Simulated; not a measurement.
# Run report: Ge8S, geometry relaxation (part 1 of 3)

Ge8S (slab, 9 atoms in the cell), computed with DFT PBE+D3(BJ), scalar-relativistic, plane waves, PAW, PAW set soft_1, spin-polarised.

The input holds or restrains some coordinates. Forces given for the steps count only the free coordinates. Figures and captions count atoms from 1; the log counts them from 0 in places.

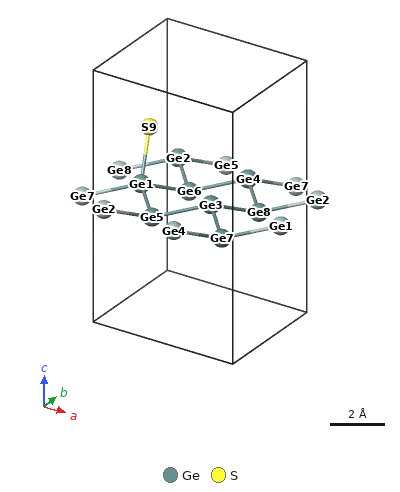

The input geometry (ball-and-stick view of the cell of the calculation, with the vacuum cut short, seen slightly off an axis; neighbours outside the cell are drawn fainter; atoms are numbered from 1 in the order of the input). An atom can appear more than once, as a periodic image. Near neighbours in the periodic cell (some may lie outside the picture): Ge has 3 Ge at 2.42 Å and 1 S at 2.15 Å; Ge has 3 Ge at 2.42 Å; S has 1 Ge at 2.15 Å.

## The input
```yaml
crystal:
  lattice:
    - [8.0453791029, 0.0, 0.0]
    - [-4.0226895515, 6.9675026862, 0.0]
    - [0.0, 0.0, 16.1842610119]
  atoms:
    - { symbol: Ge, position: [0.1666666667, 0.3333333333, 0.2894331109] }
    - { symbol: Ge, position: [0.1666666667, 0.8333333333, 0.2894331109] }
    - { symbol: Ge, position: [0.6666666667, 0.3333333333, 0.2894331109] }
    - { symbol: Ge, position: [0.6666666667, 0.8333333333, 0.2894331109] }
    - { symbol: Ge, position: [0.3333333333, 0.1666666667, 0.2471537006] }
    - { symbol: Ge, position: [0.3333333333, 0.6666666667, 0.2471537006] }
    - { symbol: Ge, position: [0.8333333333, 0.1666666667, 0.2471537006] }
    - { symbol: Ge, position: [0.8333333333, 0.6666666667, 0.2471537006] }
    - { symbol: S, position: [0.1666666667, 0.4444444444, 0.4104826858], spin: 2.0 }
basis:
  ecutwfc: 420
kpoints:
  mp_grid: { grid: [6, 6, 1] }
hamiltonian:
  xc: pbe
  pseudopotentials: { kind: paw, paw: { folder: soft_1 } }
  dispersion: d3bj
scf:
  occupations: { method: gaussian, width: 0.1 }
output:
  forces: true
  eigenvalues: true
  populations: true
magnetization:
  spin_polarized: true
relax:
  adjacent_minimum: "off"
  f_tol: 0.025
  max_steps: 16
  constraints: [{ sites: [0, 1, 2, 3, 4, 5, 6, 7] }, { sites: [8], fix: xy }]
efield:
  axis: 3
  dipole_correction: true
  ramp_width: 0.04
```

Launch command:
```bash
dft run input.yaml --threads 4 --pin off --max-ram 12288MiB --backend cpu --events-out ev --progress --plain --runs-dir out
```

## Output
```
Engine: dft, x86_64-unknown-linux-gnu
Pseudopotentials: kind: paw
Pseudopotential: Ge, paw, valence charge 14, recommended cutoff 420 eV (normal), [file]
Pseudopotential: S, paw, valence charge 6, recommended cutoff 420 eV (normal), [file]
Functional definition: PBE
  parameter kappa = 0.804
  parameter beta = 0.06672455060314922
  exchange = pbe_x(kappa = kappa, mu = beta*pi^2/3)
  correlation = pbe_c(beta = beta)
Crystal: 9 atoms, lattice volume = 907.228 Å³
Basis set: ecut = 420 eV, 17785 PW (Γ), exchange–correlation on 108×108×240 points (8 copies of the dense FFT grid, shifted against one another)
Bands: 72, of which v1, the nominal top of the filled ones, is band 59 counted from 1 (58 counted from 0)
Symmetry: 1 space group operations
k-points: 20 of 36 (time reversal used)
Non-local potential: Ge, projectors of the file, l = 0: 2, l = 1: 2, l = 2: 3, l = 3: 1
Non-local potential: S, projectors of the file, l = 0: 2, l = 1: 2, l = 2: 1
PAW form: soft (Blöchl's): semilocal exchange-correlation on the pseudo side does not see the compensation charge
PAW one-centre angular grid: Ge, 590 points (default); XC on 64 Gauss nodes
PAW one-centre angular grid: S, 110 points (default); XC on 64 Gauss nodes
Initial density: superposition of atomic densities (neutral atoms: chi_scale 0, normalization atom)
Starting moments: Σ|m| = 2 μB on 1 of 9 sites
Initial wavefunctions: pseudopotential atomic-orbital guess
Functional: x = pbe(κ = 0.804, μ = 0.2195149727645171), c = pbe(β = 0.06672455060314922)
SCF iter   1: F=—  HF=-35259.221704 eV  |F-HF|=—  |Δ(HF+E_count)|=         —  Δρ=1.38e-2 (↑8.88e-3 ↓1.38e-2)  dr2=4.15e0  dr2_m=5.22e-1  M=0.154 μB ∫|m|=0.598 μB  β_m=0.30  ethr=3.10e-3  p=-0.000 e·Å  D=-1.24e-6 V/Å  ΔV_dip=0.00 eV  dr2_dipole=2.84e-1  V_vac-E_F(+/−)=5.86/5.86 eV  ⟨swp⟩=9.8  Hψ=12393  notcnv=0  defer=9
efield: sawtooth ramp at fractional position 0.8088 (placed from the atoms, in the widest stretch of the axis that holds none; the zero of the levels goes with the place), width 0.0400; the density the first Hamiltonian is built on has a dipole p = -0.000 e·Å; the dipole correction subtracts the counter field D = -1.24e-6 V/Å, which shifts the + side's vacuum level by +0.00 eV against the − side's; the planar-averaged density in the ramp window peaks in size at 9.4e-7 e/Å³
preconditioner: auto → LDOS  [metal: Δε(μ)=0.040 eV  Ē_g=8.089 eV  σ=0.100 eV  W_gap=0.21  n_scr=112 (ndim 8)  ℏωp=7.5 eV  f_vac=0.675  D(μ)=2.60/eV (n_scr^D=2)]
spin=Collinear: LDOS preconditioning applied to the charge; magnetization (m = ρ↑ − ρ↓) channel mixes plain (no charge-response kernel on spin).
SCF iter   2: F=—  HF=-35259.052774 eV  |F-HF|=—  |Δ(HF+E_count)|=   1.69e-1  Δρ=9.77e-3 (↑6.18e-3 ↓9.77e-3)  dr2=2.06e0  dr2_m=2.72e-1  M=0.118 μB ∫|m|=0.529 μB  β_m=0.30  ethr=3.10e-3  p=-0.077 e·Å  D=-1.54e-2 V/Å  ΔV_dip=0.25 eV  dr2_dipole=1.56e-1  V_vac-E_F(+/−)=5.70/5.45 eV  ⟨swp⟩=2.0  Hψ=3517  notcnv=0  defer=216  κ⁻¹=1.0e0(r=1)
SCF iter   3: F=—  HF=-35258.864523 eV  |F-HF|=—  |Δ(HF+E_count)|=   1.88e-1  Δρ=4.37e-3 (↑4.37e-3 ↓3.52e-3)  dr2=1.17e-1  dr2_m=1.10e-1  M=0.269 μB ∫|m|=0.594 μB  β_m=0.30  ethr=1.75e-3  p=-0.259 e·Å  D=-5.17e-2 V/Å  ΔV_dip=0.84 eV  dr2_dipole=4.09e-3  V_vac-E_F(+/−)=5.32/4.48 eV  ⟨swp⟩=3.1  Hψ=3903  notcnv=0  defer=253  κ⁻¹=1.0e-2(r=2)
SCF iter   4: F=—  HF=-35258.915125 eV  |F-HF|=—  |Δ(HF+E_count)|=   5.06e-2  Δρ=3.49e-3 (↑2.97e-3 ↓3.49e-3)  dr2=4.88e-2  dr2_m=7.89e-2  M=0.130 μB ∫|m|=0.490 μB  β_m=0.30  ethr=9.90e-5  p=-0.234 e·Å  D=-4.66e-2 V/Å  ΔV_dip=0.75 eV  dr2_dipole=4.39e-3  V_vac-E_F(+/−)=5.40/4.65 eV  ⟨swp⟩=2.0  Hψ=4028  notcnv=0  defer=256  κ⁻¹=5.2e-3(r=3)
SCF iter   5: F=—  HF=-35258.959073 eV  |F-HF|=—  |Δ(HF+E_count)|=   4.39e-2  Δρ=2.43e-3 (↑2.35e-3 ↓2.43e-3)  dr2=4.50e-3  dr2_m=4.68e-2  M=0.101 μB ∫|m|=0.445 μB  β_m=0.30  ethr=4.14e-5  p=-0.265 e·Å  D=-5.29e-2 V/Å  ΔV_dip=0.86 eV  dr2_dipole=4.32e-4  V_vac-E_F(+/−)=5.39/4.53 eV  ⟨swp⟩=1.8  Hψ=3110  notcnv=0  defer=256  κ⁻¹=7.5e-4(r=4)
SCF iter   6: F=—  HF=-35258.985113 eV  |F-HF|=—  |Δ(HF+E_count)|=   2.60e-2  Δρ=1.90e-3 (↑1.85e-3 ↓1.90e-3)  dr2=1.62e-3  dr2_m=2.89e-2  M=0.075 μB ∫|m|=0.401 μB  β_m=0.30  ethr=3.82e-6  p=-0.275 e·Å  D=-5.48e-2 V/Å  ΔV_dip=0.89 eV  dr2_dipole=1.52e-4  V_vac-E_F(+/−)=5.39/4.50 eV  ⟨swp⟩=2.0  Hψ=3402  notcnv=0  defer=256  κ⁻¹=1.3e-4(r=5)
SCF iter   7: F=—  HF=-35259.001221 eV  |F-HF|=—  |Δ(HF+E_count)|=   1.61e-2  Δρ=1.51e-3 (↑1.43e-3 ↓1.51e-3)  dr2=4.00e-4  dr2_m=1.80e-2  M=0.057 μB ∫|m|=0.363 μB  β_m=0.30  ethr=1.37e-6  p=-0.283 e·Å  D=-5.63e-2 V/Å  ΔV_dip=0.91 eV  dr2_dipole=4.91e-5  V_vac-E_F(+/−)=5.40/4.49 eV  ⟨swp⟩=2.0  Hψ=3436  notcnv=0  defer=258  κ⁻¹=9.2e-6(r=6)
SCF iter   8: F=—  HF=-35259.010812 eV  |F-HF|=—  |Δ(HF+E_count)|=   9.59e-3  Δρ=1.20e-3 (↑1.14e-3 ↓1.20e-3)  dr2=2.25e-4  dr2_m=1.13e-2  M=0.044 μB ∫|m|=0.330 μB  β_m=0.37  ethr=3.39e-7  p=-0.285 e·Å  D=-5.69e-2 V/Å  ΔV_dip=0.92 eV  dr2_dipole=3.21e-5  V_vac-E_F(+/−)=5.40/4.48 eV  ⟨swp⟩=2.5  Hψ=3591  notcnv=0  defer=259
Mixer restart at iter 8: flushing history
spin-set hold released at iteration 8 (site moments contracting): the magnetisation degrees of freedom join the quasi-Newton model from the next iteration; the mixer history was flushed
SCF iter   9: F=—  HF=-35259.018010 eV  |F-HF|=—  |Δ(HF+E_count)|=   7.20e-3  Δρ=9.10e-4 (↑8.56e-4 ↓9.10e-4)  dr2=1.99e-4  dr2_m=6.48e-3  M=0.033 μB ∫|m|=0.296 μB  β_m=0.65  ethr=1.91e-7  p=-0.286 e·Å  D=-5.71e-2 V/Å  ΔV_dip=0.92 eV  dr2_dipole=2.52e-5  V_vac-E_F(+/−)=5.41/4.48 eV  ⟨swp⟩=3.0  Hψ=3944  notcnv=0  defer=259
density mixer auto → msr1: a metal under ldos (density of states about μ 0.65 of a free-electron gas's, 112 screened modes)
SCF iter  10: F=—  HF=-35259.028163 eV  |F-HF|=—  |Δ(HF+E_count)|=   1.02e-2  Δρ=1.55e-4 (↑1.55e-4 ↓1.26e-4)  dr2=1.14e-4  dr2_m=1.60e-4  M=0.002 μB ∫|m|=0.175 μB  β_m=0.82  ethr=1.68e-7  p=-0.291 e·Å  D=-5.80e-2 V/Å  ΔV_dip=0.94 eV  dr2_dipole=1.54e-5  V_vac-E_F(+/−)=5.42/4.48 eV  ⟨swp⟩=3.8  Hψ=6164  notcnv=0  defer=259
SCF iter  11: F=—  HF=-35259.028530 eV  |F-HF|=—  |Δ(HF+E_count)|=   3.68e-4  Δρ=1.13e-4 (↑8.31e-5 ↓1.13e-4)  dr2=6.19e-5  dr2_m=7.83e-5  M=0.002 μB ∫|m|=0.147 μB  β_m=0.91  ethr=9.64e-8  p=-0.289 e·Å  D=-5.76e-2 V/Å  ΔV_dip=0.93 eV  dr2_dipole=1.28e-5  V_vac-E_F(+/−)=5.41/4.48 eV  ⟨swp⟩=3.0  Hψ=3811  notcnv=0  defer=259
SCF iter  12: F=—  HF=-35259.028860 eV  |F-HF|=—  |Δ(HF+E_count)|=   3.29e-4  Δρ=6.33e-5 (↑6.33e-5 ↓5.06e-5)  dr2=5.05e-5  dr2_m=2.46e-5  M=0.001 μB ∫|m|=0.103 μB  β_m=0.95  ethr=5.25e-8  p=-0.291 e·Å  D=-5.81e-2 V/Å  ΔV_dip=0.94 eV  dr2_dipole=7.71e-6  V_vac-E_F(+/−)=5.42/4.48 eV  ⟨swp⟩=3.0  Hψ=5731  notcnv=0  defer=259
SCF iter  13: F=—  HF=-35259.028973 eV  |F-HF|=—  |Δ(HF+E_count)|=   1.14e-4  Δρ=4.70e-5 (↑3.05e-5 ↓4.70e-5)  dr2=3.44e-5  dr2_m=1.15e-5  M=0.000 μB ∫|m|=0.074 μB  β_m=0.98  ethr=4.28e-8  p=-0.289 e·Å  D=-5.76e-2 V/Å  ΔV_dip=0.93 eV  dr2_dipole=6.11e-6  V_vac-E_F(+/−)=5.42/4.48 eV  ⟨swp⟩=3.8  Hψ=5735  notcnv=0  defer=259
SCF iter  14: F=—  HF=-35259.029042 eV  |F-HF|=—  |Δ(HF+E_count)|=   6.90e-5  Δρ=2.61e-5 (↑2.61e-5 ↓2.53e-5)  dr2=8.80e-6  dr2_m=4.77e-6  M=-0.000 μB ∫|m|=0.049 μB  β_m=0.99  ethr=1.32e-8  p=-0.290 e·Å  D=-5.78e-2 V/Å  ΔV_dip=0.94 eV  dr2_dipole=4.34e-7  V_vac-E_F(+/−)=5.42/4.48 eV  ⟨swp⟩=13.8  Hψ=16479  notcnv=0
SCF iter  15: F=—  HF=-35259.029080 eV  |F-HF|=—  |Δ(HF+E_count)|=   3.78e-5  Δρ=1.72e-5 (↑1.27e-5 ↓1.72e-5)  dr2=8.28e-6  dr2_m=1.48e-6  M=-0.000 μB ∫|m|=0.026 μB  β_m=0.88  ethr=7.45e-9  p=-0.290 e·Å  D=-5.79e-2 V/Å  ΔV_dip=0.94 eV  dr2_dipole=7.82e-8  V_vac-E_F(+/−)=5.42/4.48 eV  ⟨swp⟩=8.3  Hψ=11481  notcnv=0
SCF iter  16: F=—  HF=-35259.029092 eV  |F-HF|=—  |Δ(HF+E_count)|=   1.18e-5  Δρ=7.85e-6 (↑7.85e-6 ↓7.23e-6)  dr2=1.10e-6  dr2_m=3.46e-7  M=-0.000 μB ∫|m|=0.012 μB  β_m=0.77  ethr=7.02e-9  p=-0.290 e·Å  D=-5.79e-2 V/Å  ΔV_dip=0.94 eV  dr2_dipole=5.71e-9  V_vac-E_F(+/−)=5.42/4.48 eV  ⟨swp⟩=7.0  Hψ=10608  notcnv=0
SCF iter  17: F=—  HF=-35259.029095 eV  |F-HF|=—  |Δ(HF+E_count)|=   3.15e-6  Δρ=2.86e-6 (↑2.86e-6 ↓2.60e-6)  dr2=1.39e-7  dr2_m=5.21e-8  M=-0.000 μB ∫|m|=0.004 μB  β_m=0.72  ethr=9.36e-10  p=-0.290 e·Å  D=-5.79e-2 V/Å  ΔV_dip=0.94 eV  dr2_dipole=1.36e-9  V_vac-E_F(+/−)=5.42/4.48 eV  ⟨swp⟩=7.0  Hψ=8899  notcnv=0
SCF iter  18: F=-35259.029096 eV  HF=-35259.029096 eV  |F-HF|=1.34e-8  |Δ(HF+E_count)|=   4.51e-7  Δρ=1.09e-6 (↑1.09e-6 ↓1.02e-6)  dr2=1.08e-8  dr2_m=8.53e-9  M=-0.000 μB ∫|m|=0.001 μB  ethr=1.17e-10  p=-0.290 e·Å  D=-5.79e-2 V/Å  ΔV_dip=0.94 eV  dr2_dipole=3.81e-11  V_vac-E_F(+/−)=5.42/4.48 eV  ⟨swp⟩=6.2  Hψ=7833  notcnv=0
WARN: the starting moments were not kept: the SCF closed with an absolute magnetisation of 1.3e-3 μB, where they sum to 2 μB in size (1 site). That is at most 0.1 of that sum. Measured as dr2_m measures the in/out step, that magnetisation stands 5.4e-8 eV from none, at or under the dr2_threshold of 1.6e-5 eV: it is no larger than a step whose dr2_m would equal this threshold. The system may hold no moment; this SCF shows only that its start led to no more than that. To try another start: raise the starting moments (crystal.atoms[].spin, magnetization.per_species, magnetization.initial_magnetization, or on a non-collinear deck that types none of these the spinor_matrix: blocks that start its atoms; where the total moment is fixed, keep their sum and leave initial_magnetization as it is; typed ones take the place of any that the run laid by itself, positive ones on a crystal's lanthanoids without a Hubbard term where scf.initial_density.shell_occupations: [] is typed) or, if the notice of its spin-set hold's release reads "site moments contracting" or "site moments show no strong build", lengthen the hold (scf.mixing.spin_hold: { on: { confirm: 4 } }). Each may lead to a state that holds a moment. A second SCF, from the converged charge density, with the starting moments and any scf.initial_density.shell_occupations laid on it anew, would have followed, and was not run: the deck does not ask for one (magnetization.retry_lost_moments is false, the default). To let it run, set magnetization.retry_lost_moments: true and run the deck again, where that key's refused combinations let it; where memory then withholds it, that run's warning says so.
SCF 1 converged in 18 iterations: F = -35259.029096 eV  dr2 = 1.08e-8
  greatest PAW one-centre occupation: 0.998 electrons in one spin orbital (limit 2), on the Ge atom at site 0 (counted from 0), in its partial waves of l = 2
relax step   1: F+E_penalty+E_count = -35259.02909553 eV  Δ(F+E_penalty+E_count) = +0.000e0 eV  max|allowed force component| = 1.530e-1 eV/Å  Δτ_max = 0.0000 Å  (18 SCF iters, dr2 threshold 1.56e-5 eV, accepted)
Initial density: handed on by an earlier stage of this run
Starting moments: Σ|m| = 2 μB on 1 of 9 sites; this step starts from the density that it was given
Initial wavefunctions: those handed on with the density
iter 1 solved again at ethr=3.04e-7 eV; its pass at ethr=3.10e-3 eV (dr2=3.59e-4 eV) is discarded
SCF iter   1: F=—  HF=-35259.029853 eV  |F-HF|=—  |Δ(HF+E_count)|=         —  Δρ=1.40e-4 (↑1.12e-4 ↓1.40e-4)  dr2=4.01e-4  dr2_m=8.91e-5  M=-0.000 μB ∫|m|=0.007 μB  β_m=0.30  ethr=3.04e-7  p=-0.290 e·Å  D=-5.79e-2 V/Å  ΔV_dip=0.94 eV  dr2_dipole=5.07e-5  V_vac-E_F(+/−)=5.41/4.48 eV  ⟨swp⟩=3.0  Hψ=7856  notcnv=0  defer=43
efield: sawtooth ramp at fractional position 0.8088 (handed on by an earlier solve), width 0.0400; the density the first Hamiltonian is built on has a dipole p = -0.290 e·Å; the dipole correction subtracts the counter field D = -5.79e-2 V/Å, which shifts the + side's vacuum level by +0.94 eV against the − side's; the planar-averaged density in the ramp window peaks in size at 1.0e-6 e/Å³
preconditioner: auto → Resta (q_TF=auto, 1.942 Å⁻¹)  ε∞=1.9  [insulator: Δε(μ)=0.170 eV  Ē_g=7.985 eV  σ=0.100 eV  W_gap=0.77  n_scr=112 (ndim 8)  ℏωp=7.6 eV  f_vac=0.694  D(μ)=1.21/eV (n_scr^D=2)  ε∞_Penn≈1.9  vacuum switching on, ρ_ref=4.6e-3 e/Å³]
spin=Collinear: Resta preconditioning applied to the charge; magnetization (m = ρ↑ − ρ↓) channel mixes plain (no charge-response kernel on spin).
SCF iter   2: F=—  HF=-35259.029868 eV  |F-HF|=—  |Δ(HF+E_count)|=   1.51e-5  Δρ=9.65e-5 (↑8.68e-5 ↓9.65e-5)  dr2=1.84e-4  dr2_m=4.99e-5  M=-0.000 μB ∫|m|=0.006 μB  β_m=0.30  ethr=3.04e-7  p=-0.286 e·Å  D=-5.70e-2 V/Å  ΔV_dip=0.92 eV  dr2_dipole=1.79e-5  V_vac-E_F(+/−)=5.41/4.48 eV  ⟨swp⟩=2.0  Hψ=3204  notcnv=0  defer=43  κ⁻¹=1.0e0(r=1)
density mixer auto → broyden: gapped, with many states about μ (density of states about μ 0.65 of a free-electron gas's, 112 screened modes)
SCF iter   3: F=—  HF=-35259.029876 eV  |F-HF|=—  |Δ(HF+E_count)|=   7.50e-6  Δρ=7.45e-5 (↑6.87e-5 ↓7.45e-5)  dr2=3.68e-5  dr2_m=3.46e-5  M=-0.000 μB ∫|m|=0.005 μB  β_m=0.45  ethr=1.56e-7  p=-0.287 e·Å  D=-5.73e-2 V/Å  ΔV_dip=0.93 eV  dr2_dipole=2.12e-6  V_vac-E_F(+/−)=5.41/4.48 eV  ⟨swp⟩=2.0  Hψ=3084  notcnv=0  defer=43  κ⁻¹=3.4e-2(r=2)
SCF iter   4: F=—  HF=-35259.029927 eV  |F-HF|=—  |Δ(HF+E_count)|=   5.10e-5  Δρ=3.09e-5 (↑3.09e-5 ↓2.30e-5)  dr2=3.19e-6  dr2_m=5.18e-6  M=-0.000 μB ∫|m|=0.002 μB  β_m=0.48  ethr=3.12e-8  p=-0.287 e·Å  D=-5.72e-2 V/Å  ΔV_dip=0.93 eV  dr2_dipole=3.09e-9  V_vac-E_F(+/−)=5.40/4.48 eV  ⟨swp⟩=2.5  Hψ=3591  notcnv=0  defer=43  κ⁻¹=2.4e-3(r=3)
iter 5 did not close the SCF: its close was put off for a magnetic moment that had not settled (scf_convergence_deferred on its scf_iter line)
SCF iter   5: F=-35259.029937 eV  HF=-35259.029937 eV  |F-HF|=3.12e-7  |Δ(HF+E_count)|=   1.05e-5  Δρ=6.50e-6 (↑6.50e-6 ↓5.79e-6)  dr2=3.21e-7  dr2_m=2.14e-7  M=-0.000 μB ∫|m|=0.001 μB  β_m=0.46  ethr=1.24e-9  p=-0.287 e·Å  D=-5.72e-2 V/Å  ΔV_dip=0.93 eV  dr2_dipole=1.05e-10  V_vac-E_F(+/−)=5.40/4.48 eV  ⟨swp⟩=11.3  Hψ=12241  notcnv=0  κ⁻¹=4.0e-4(r=4)
iter 6 did not close the SCF: its close was put off for a magnetic moment that had not settled (scf_convergence_deferred on its scf_iter line)
SCF iter   6: F=-35259.029938 eV  HF=-35259.029937 eV  |F-HF|=4.77e-8  |Δ(HF+E_count)|=   4.41e-7  Δρ=2.63e-6 (↑2.23e-6 ↓2.63e-6)  dr2=5.98e-8  dr2_m=2.91e-8  M=-0.000 μB ∫|m|=0.000 μB  β_m=0.49  ethr=2.72e-10  p=-0.287 e·Å  D=-5.72e-2 V/Å  ΔV_dip=0.93 eV  dr2_dipole=7.49e-10  V_vac-E_F(+/−)=5.40/4.48 eV  ⟨swp⟩=3.0  Hψ=9270  notcnv=0  κ⁻¹=7.1e-5(r=5)
iter 7 did not close the SCF: its close was put off for a magnetic moment that had not settled (scf_convergence_deferred on its scf_iter line)
SCF iter   7: F=-35259.029938 eV  HF=-35259.029938 eV  |F-HF|=1.11e-8  |Δ(HF+E_count)|=   5.47e-8  Δρ=1.04e-6 (↑7.79e-7 ↓1.04e-6)  dr2=1.16e-8  dr2_m=3.53e-9  M=-0.000 μB ∫|m|=0.000 μB  β_m=0.77  ethr=5.07e-11  p=-0.287 e·Å  D=-5.72e-2 V/Å  ΔV_dip=0.93 eV  dr2_dipole=3.54e-15  V_vac-E_F(+/−)=5.40/4.48 eV  ⟨swp⟩=1.8  Hψ=6750  notcnv=0  κ⁻¹=6.0e-6(r=6)
SCF iter   8: F=-35259.029938 eV  HF=-35259.029938 eV  |F-HF|=9.97e-10  |Δ(HF+E_count)|=   1.32e-8  Δρ=2.46e-7 (↑2.46e-7 ↓2.07e-7)  dr2=1.13e-9  dr2_m=1.83e-10  M=-0.000 μB ∫|m|=0.000 μB  ethr=9.87e-12  p=-0.287 e·Å  D=-5.72e-2 V/Å  ΔV_dip=0.93 eV  dr2_dipole=6.52e-12  V_vac-E_F(+/−)=5.40/4.48 eV  ⟨swp⟩=1.1  Hψ=6526  notcnv=0
the starting moments were not kept: the SCF closed with an absolute magnetisation of 5.6e-5 μB, where they sum to 2 μB in size (1 site). That is at most 0.1 of that sum. Measured as dr2_m measures the in/out step, that magnetisation stands 8.6e-11 eV from none, at or under the dr2_threshold of 1.5e-6 eV: it is no larger than a step whose dr2_m would equal this threshold.
SCF 2 converged in 8 iterations: F = -35259.029938 eV  dr2 = 1.13e-9
relax step   2: F+E_penalty+E_count = -35259.02993756 eV  Δ(F+E_penalty+E_count) = -8.420e-4 eV  max|allowed force component| = 2.520e-2 eV/Å  Δτ_max = 0.0094 Å  (8 SCF iters, dr2 threshold 1.46e-6 eV, accepted)
```

A run of the PBE+D3(BJ) relaxation behind this (9 atoms in its input) needed 78 s of wall time on 4 threads of AMD EPYC 9R45 (Zen 5), with a peak memory of 2.9 GiB. The host was shared with other jobs. The program was a development build.
